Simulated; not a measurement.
## Geometry relaxation of Al$_{8}$CN$_{8}$O (part 3 of 3)

Continued. System: Al$_{8}$CN$_{8}$O (slab, 18 atoms in the cell). Method: DFT PBEsol, scalar-relativistic, plane waves, PAW, no spin polarisation; cutoff 420 eV, 2×2×1 k-mesh, Fermi–Dirac smearing of 0.02 eV. The structure derives from an entry of the Crystallography Open Database. The run did not end well. The input holds or restrains some coordinates. It belongs to a series of runs on one base structure; here: start relaxed.

Geometry of the input (Å; fractional positions):
```
6.2220  0.0000  0.0000
-3.1110  5.3884  0.0000
0.0000  0.0000  16.4055
Al 0.1667  0.3333  0.0610
Al 0.3333  0.1667  0.2127
N  0.1667  0.3333  0.1778
N  0.3333  0.1667  0.3295
Al 0.1667  0.8333  0.0610
Al 0.3333  0.6667  0.2127
N  0.1667  0.8333  0.1778
N  0.3333  0.6667  0.3295
Al 0.6667  0.3333  0.0610
Al 0.8333  0.1667  0.2127
N  0.6667  0.3333  0.1778
N  0.8333  0.1667  0.3295
Al 0.6667  0.8333  0.0610
Al 0.8333  0.6667  0.2127
N  0.6667  0.8333  0.1778
N  0.8333  0.6667  0.3295
C  0.5742  0.3972  0.3508
O  0.5742  0.3972  0.4215
```

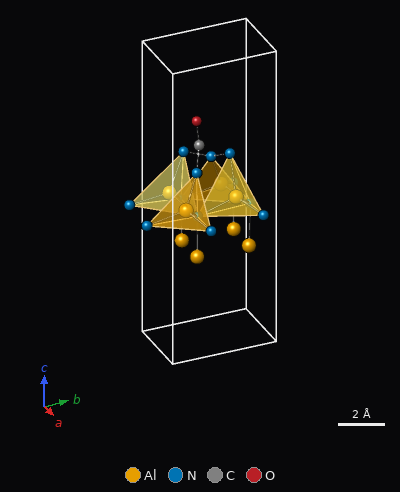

The geometry at step 16 of the log (polyhedral view of the cell of the calculation, with the vacuum cut short, seen slightly off an axis; polyhedra are completed across the faces of the cell).

Trajectory as extended XYZ, continued:
```
18
Lattice="6.2220 0.0000 0.0000 -3.1110 5.3884 0.0000 0.0000 0.0000 16.4055" Properties=species:S:1:pos:R:3:forces:R:3 step=5 energy=-8026.98396
Al    0.0000    1.7961    1.0000   -0.0600  -0.0467  -0.2340
Al    1.5687    0.9077    3.5236    0.0958   0.0695  -0.1421
N     0.0151    1.7772    2.8601   -0.0136  -0.0158   0.1079
N     1.6300    1.2895    5.3418   -0.7045   0.4126  -0.4611
Al   -1.5555    4.4903    1.0000   -0.0593   0.0073   0.4590
Al    0.0414    3.5616    3.5557    0.0313  -0.0024  -0.2187
N    -1.5598    4.4782    2.9583    0.1712  -0.0814   0.3166
N     0.3829    3.3247    5.4023    1.5431  -0.7043   0.0068
Al    3.1110    1.7961    1.0000    0.1345  -0.0578  -0.5111
Al    4.6687    0.9054    3.5256    0.0396  -0.0606  -0.0995
N     3.1197    1.7904    2.8390   -0.0649   0.0169   0.1491
N     4.5046    1.0880    5.3750   -0.1934   0.1431  -0.2279
Al    1.5555    4.4903    1.0000    0.0371   0.0572  -0.0868
Al    3.0904    3.5687    3.5414    0.0238  -0.1276  -0.2039
N     1.5714    4.4936    2.8728   -0.0523   0.0727   0.0318
N     2.6799    3.3193    5.3427   -1.3476   0.1172  -0.0308
C     2.2806    2.2260    6.0340    0.4383  -0.0015   2.5430
O     2.4325    2.1215    7.2814   -0.0188   0.2012  -1.3979
18
Lattice="6.2220 0.0000 0.0000 -3.1110 5.3884 0.0000 0.0000 0.0000 16.4055" Properties=species:S:1:pos:R:3:forces:R:3 step=8 energy=-8030.08770
Al    0.0000    1.7961    1.0000   -0.0319   0.1195  -0.4068
Al    1.5729    0.9161    3.5197    0.1137  -0.0882   0.1132
N     0.0195    1.7745    2.8646    0.0499   0.1208   0.3028
N     1.4494    1.4578    5.3257   -1.0102   0.2110   0.8017
Al   -1.5555    4.4903    1.0000    0.0841  -0.1569   0.5626
Al    0.0750    3.5485    3.5453   -0.3176   0.0669  -0.1640
N    -1.5380    4.4627    3.0335    0.0487  -0.0590   0.5386
N     0.9304    3.1307    5.3217   -0.4334  -0.2703  -2.2609
Al    3.1110    1.7961    1.0000    0.1432   0.0240  -0.5965
Al    4.6729    0.8962    3.5084    0.0341   0.0724  -0.0266
N     3.1121    1.7954    2.8503   -0.1263   0.1767   0.2551
N     4.4514    1.1097    5.3110   -0.1531   0.1094  -0.1877
Al    1.5555    4.4903    1.0000   -0.1183  -0.0110  -0.3804
Al    3.0744    3.5635    3.5395    0.3635   0.1670  -0.2594
N     1.5718    4.4975    2.8606    0.0036  -0.1609   0.1943
N     2.2457    3.3842    5.3147    0.1813   0.9674   0.7468
C     2.2795    2.2075    6.2069    0.4358  -1.2744  -0.7355
O     2.4905    2.1195    7.3498    0.7319  -0.0139   1.5040
18
Lattice="6.2220 0.0000 0.0000 -3.1110 5.3884 0.0000 0.0000 0.0000 16.4055" Properties=species:S:1:pos:R:3:forces:R:3 step=10 energy=-8031.91878
Al    0.0000    1.7961    1.0000    0.0291   0.0989  -0.2084
Al    1.5561    0.9371    3.6078    0.0934  -0.1018  -0.1185
N     0.0154    1.7811    2.8827   -0.2314  -0.2959  -0.4021
N     1.2415    1.5275    5.4581   -0.4164   1.8825  -0.3998
Al   -1.5555    4.4903    1.0000    0.0282  -0.0136   0.5865
Al    0.0439    3.5616    3.4492    0.2674  -0.0544   0.0773
N    -1.5368    4.4975    3.1078    0.0390   0.0867   0.0920
N     1.0417    2.9269    5.0134    2.2879  -1.7756   1.0026
Al    3.1110    1.7961    1.0000    0.0373   0.0367  -0.0798
Al    4.6500    0.9275    3.4941   -0.0566  -0.0434   0.0261
N     3.0677    1.8387    2.8894   -0.1342  -0.0350  -0.0960
N     4.2959    1.2313    5.2506   -1.0663   0.6239  -0.1614
Al    1.5555    4.4903    1.0000   -0.0801  -0.0456  -0.1971
Al    3.1099    3.5998    3.5777   -0.4181  -0.2089   0.3968
N     1.5790    4.5056    2.8813    0.0120   0.2443  -0.0201
N     2.2285    3.4243    5.4444   -0.6957  -0.8581  -0.2576
C     2.3792    2.0724    6.2491    0.2908   0.9455  -0.4168
O     2.6660    1.9955    7.3906    0.0138  -0.4877   0.1761
18
Lattice="6.2220 0.0000 0.0000 -3.1110 5.3884 0.0000 0.0000 0.0000 16.4055" Properties=species:S:1:pos:R:3:forces:R:3 step=12 energy=-8032.81616
Al    0.0000    1.7961    1.0000   -0.0641   0.0244  -0.2743
Al    1.5542    0.9131    3.6045   -0.0406  -0.0801   0.1170
N    -0.0103    1.7472    2.8707   -0.1899  -0.0942   0.1306
N     1.2432    1.5799    5.4777    0.1515   0.5715  -0.5372
Al   -1.5555    4.4903    1.0000    0.0480  -0.0560   0.6831
Al    0.0749    3.5397    3.4487    0.1570  -0.2229   0.1953
N    -1.5241    4.4790    3.1487    0.0130  -0.0577  -0.1163
N     1.2064    2.8421    4.9596   -0.4073  -0.3795   0.7974
Al    3.1110    1.7961    1.0000    0.0634   0.0010  -0.2164
Al    4.6003    0.9409    3.4982    0.0813  -0.0158   0.3226
N     3.0282    1.8459    2.8774   -0.1490   0.0477  -0.3535
N     3.9746    1.4214    5.1517   -1.0299   0.5179  -0.1832
Al    1.5555    4.4903    1.0000   -0.0440   0.0419  -0.0288
Al    3.1050    3.5901    3.6151    0.0597  -0.1844   0.2965
N     1.5829    4.5228    2.8957    0.0459   0.1777   0.0103
N     2.2842    3.4013    5.4629    0.2773  -0.0763  -0.0959
C     2.4700    2.0536    6.2832    1.2708  -0.0956  -0.9021
O     2.7412    1.9212    7.4282   -0.2425  -0.1202   0.1552
18
Lattice="6.2220 0.0000 0.0000 -3.1110 5.3884 0.0000 0.0000 0.0000 16.4055" Properties=species:S:1:pos:R:3:forces:R:3 step=14 energy=-8033.57838
Al    0.0000    1.7961    1.0000   -0.1402  -0.0287   0.0550
Al    1.5358    0.8887    3.5961   -0.1406   0.0245   0.1520
N    -0.0538    1.7221    2.8987   -0.1550   0.1594   0.1517
N     1.3096    1.5963    5.4408   -0.7459   0.1317  -0.4355
Al   -1.5555    4.4903    1.0000    0.0473  -0.1086   0.7761
Al    0.0949    3.5177    3.4833    0.0124  -0.0340  -0.1260
N    -1.5181    4.4525    3.1575    0.0330  -0.0710  -0.0510
N     1.2378    2.8527    4.9845   -0.5515  -0.0294   0.9272
Al    3.1110    1.7961    1.0000    0.0704  -0.0068  -0.6700
Al    4.5442    0.9551    3.5384   -0.1182   0.1140   0.3617
N     2.9754    1.8544    2.8378   -0.0784  -0.0201  -0.3554
N     3.6419    1.5973    5.0401    0.7804  -0.3852   0.5769
Al    1.5555    4.4903    1.0000   -0.0390   0.0997   0.3386
Al    3.1020    3.5736    3.6610    0.2706  -0.1008  -0.1693
N     1.5840    4.5436    2.9253   -0.1380   0.1072  -0.0089
N     2.3397    3.3989    5.4657   -0.6922   1.1083   0.0352
C     2.6642    2.0238    6.1579    1.1793  -0.8973  -2.1736
O     2.9055    1.8234    7.3235    0.4070  -0.0631   0.6146
18
Lattice="6.2220 0.0000 0.0000 -3.1110 5.3884 0.0000 0.0000 0.0000 16.4055" Properties=species:S:1:pos:R:3:forces:R:3 step=16 energy=-8034.21051
Al    0.0000    1.7961    1.0000   -0.0040  -0.0098   0.0235
Al    1.5096    0.8984    3.5868   -0.2451  -0.0168  -0.3038
N    -0.0676    1.7667    2.8997    0.0880   0.0217  -0.0808
N     1.3515    1.5715    5.3898   -0.2774   0.2657  -0.0249
Al   -1.5555    4.4903    1.0000   -0.0821  -0.0489   0.7639
Al    0.0854    3.5407    3.5214    0.0156  -0.0450  -0.0519
N    -1.5301    4.4568    3.1353    0.0602   0.0444   0.0773
N     1.2381    2.8510    5.0800    0.0991  -0.1695   0.1272
Al    3.1110    1.7961    1.0000   -0.0212   0.0771  -1.0707
Al    4.5588    0.9768    3.5069   -0.1690  -0.1603  -0.1571
N     2.9454    1.8523    2.7992   -0.0597  -0.0307   0.0898
N     3.8102    1.6189    4.9977    0.5311   0.1100   0.6524
Al    1.5555    4.4903    1.0000    0.0351  -0.0028   0.3271
Al    3.0984    3.5649    3.6385   -0.0216   0.0484  -0.1462
N     1.5639    4.5625    2.9269   -0.0452  -0.1380  -0.0792
N     2.3401    3.4566    5.4453   -0.3235   0.0602   0.1525
C     3.0014    1.9134    6.0529    0.7591  -0.0486  -0.6490
O     3.2473    1.7433    7.2199   -0.3397   0.0435   0.3500
18
Lattice="6.2220 0.0000 0.0000 -3.1110 5.3884 0.0000 0.0000 0.0000 16.4055" Properties=species:S:1:pos:R:3:forces:R:3 step=18 energy=-8034.75849
Al    0.0000    1.7961    1.0000   -0.0204   0.0543  -0.3071
Al    1.4659    0.8951    3.5434   -0.1651  -0.1114  -0.3234
N    -0.0764    1.7898    2.8711    0.1195  -0.0412  -0.0844
N     1.3665    1.5247    5.3229   -0.6429   0.1601  -0.1214
Al   -1.5555    4.4903    1.0000   -0.0046  -0.0691   0.6991
Al    0.0731    3.5387    3.5481   -0.1256  -0.0566  -0.0627
N    -1.5402    4.4545    3.1111    0.0154   0.0406   0.0951
N     1.2860    2.7961    5.1072    0.1987  -0.2891  -0.1032
Al    3.1110    1.7961    1.0000   -0.0231   0.0771  -0.9621
Al    4.5741    0.9821    3.4911   -0.4315  -0.0738  -0.2205
N     2.9330    1.8338    2.8009    0.3079  -0.1372   0.5616
N     4.1538    1.7247    5.0636    0.3855   0.4272  -0.5386
Al    1.5555    4.4903    1.0000   -0.1192  -0.0308   0.2786
Al    3.0947    3.5575    3.6132   -0.0980   0.1087  -0.0981
N     1.5424    4.5565    2.9267    0.1015  -0.0521   0.0464
N     2.3680    3.4593    5.4292    0.1390  -0.3455   0.0915
C     3.3836    1.9523    6.0666    1.2257   0.0779   1.1623
O     3.4472    1.7848    7.2485   -0.8598   0.2609  -0.1113
18
Lattice="6.2220 0.0000 0.0000 -3.1110 5.3884 0.0000 0.0000 0.0000 16.4055" Properties=species:S:1:pos:R:3:forces:R:3 step=21 energy=-8035.51090
Al    0.0000    1.7961    1.0000   -0.0017   0.0596  -0.7437
Al    1.4852    0.8459    3.4700    0.0910   0.0649  -0.1613
N    -0.0389    1.7592    2.8345    0.0635   0.0668   0.1429
N     1.2222    1.3930    5.2712    0.2677   0.5326   0.1259
Al   -1.5555    4.4903    1.0000    0.1376  -0.2040   0.6378
Al    0.0711    3.4872    3.5835   -0.2333  -0.0685  -0.1468
N    -1.5140    4.4269    3.0668   -0.0184   0.0750  -0.1860
N     1.4788    2.6303    5.1430   -0.1000  -0.5523   0.4580
Al    3.1110    1.7961    1.0000   -0.0495   0.0770  -0.5052
Al    4.5899    0.9934    3.5250    0.3267   0.0920   0.3180
N     3.0143    1.7720    2.8471   -0.3066   0.0145  -0.1752
N     4.4896    2.0663    5.0458    0.6976  -0.1837  -0.0052
Al    1.5555    4.4903    1.0000   -0.1892  -0.0426   0.6388
Al    3.1361    3.5313    3.5990    0.1328   0.0382  -0.1826
N     1.5638    4.5294    2.9796   -0.0162  -0.0480   0.2948
N     2.5906    3.2585    5.4376   -0.4377   0.1672  -0.2303
C     3.7397    2.3314    6.0885   -0.8850   0.2443  -0.5727
O     3.6037    2.1622    7.2653    0.5208  -0.3326   0.2940
18
Lattice="6.2220 0.0000 0.0000 -3.1110 5.3884 0.0000 0.0000 0.0000 16.4055" Properties=species:S:1:pos:R:3:forces:R:3 step=23 energy=-8035.69243
Al    0.0000    1.7961    1.0000    0.0463   0.0598  -0.7423
Al    1.5504    0.8716    3.4571   -0.1169   0.0888  -0.0584
N     0.0310    1.7814    2.8397    0.1554  -0.0810  -0.0768
N     1.3601    1.3519    5.3314   -0.0280  -0.2790  -0.0705
Al   -1.5555    4.4903    1.0000    0.1400  -0.1103   0.3882
Al    0.0293    3.5010    3.5798   -0.2716  -0.0867   0.1889
N    -1.5121    4.4663    3.0022   -0.0055   0.0484   0.0205
N     1.5728    2.5690    5.2339    0.2216   0.0990  -0.0754
Al    3.1110    1.7961    1.0000    0.0109   0.0753  -0.5147
Al    4.6796    1.0355    3.5493   -0.3093  -0.2249  -0.2358
N     3.0588    1.7866    2.8485    0.0635   0.0257   0.0768
N     4.6882    2.2206    4.9626   -0.0557   0.3880   0.8512
Al    1.5555    4.4903    1.0000   -0.1816   0.0061   0.8605
Al    3.1609    3.5609    3.5650   -0.0651  -0.1253   0.0229
N     1.5628    4.5460    3.0479   -0.0421   0.0118  -0.0149
N     2.6567    3.2585    5.4290    0.1519   0.0197   0.1241
C     3.8873    2.4210    6.0222    0.0259   0.4362  -1.0710
O     3.8542    2.2392    7.2015    0.2593  -0.3537   0.3231
18
Lattice="6.2220 0.0000 0.0000 -3.1110 5.3884 0.0000 0.0000 0.0000 16.4055" Properties=species:S:1:pos:R:3:forces:R:3 step=25 energy=-8036.00082
Al    0.0000    1.7961    1.0000    0.0699  -0.0306  -0.6780
Al    1.5616    0.8848    3.4208   -0.1232  -0.0825  -0.0917
N     0.0448    1.7656    2.8421   -0.0063  -0.0066  -0.1722
N     1.5639    1.2151    5.3505    0.2904  -0.0920  -0.0961
Al   -1.5555    4.4903    1.0000   -0.0166  -0.0089   0.1991
Al   -0.1432    3.4625    3.6709    0.4866   0.3364  -0.3667
N    -1.5782    4.4982    2.9491   -0.0137  -0.0048  -0.1110
N     1.7440    2.4240    5.3351    0.2039   0.1599   0.0673
Al    3.1110    1.7961    1.0000   -0.0226   0.0150  -0.3392
Al    4.6735    1.0533    3.5488   -0.0446  -0.2823  -0.1665
N     3.0771    1.8013    2.8760    0.0116   0.1243   0.0255
N     4.9275    2.5051    4.8581   -0.8007  -0.0300   0.8563
Al    1.5555    4.4903    1.0000   -0.2428   0.0802   1.0241
Al    3.1117    3.5846    3.5427   -0.3078   0.1991  -0.1068
N     1.4661    4.5313    3.1498    0.0457   0.0463   0.0417
N     2.7621    3.2134    5.4541    0.0099  -0.1781  -0.0063
C     4.0908    2.5830    5.9235    0.4243  -0.5780   0.7984
O     4.1647    2.2533    7.0888    0.0359   0.3327  -0.8779
```

Run time: the PBEsol relaxation behind this (18 atoms in its input) lasted 3.6 min of wall time on one thread of Intel Xeon Platinum 8488C (Sapphire Rapids). Launch command: `dft run input.yaml --threads 1 --pin off --max-ram 3072MiB --backend cpu --events-out ev --progress --plain --runs-dir out`. The host was shared, and the program was a development build.
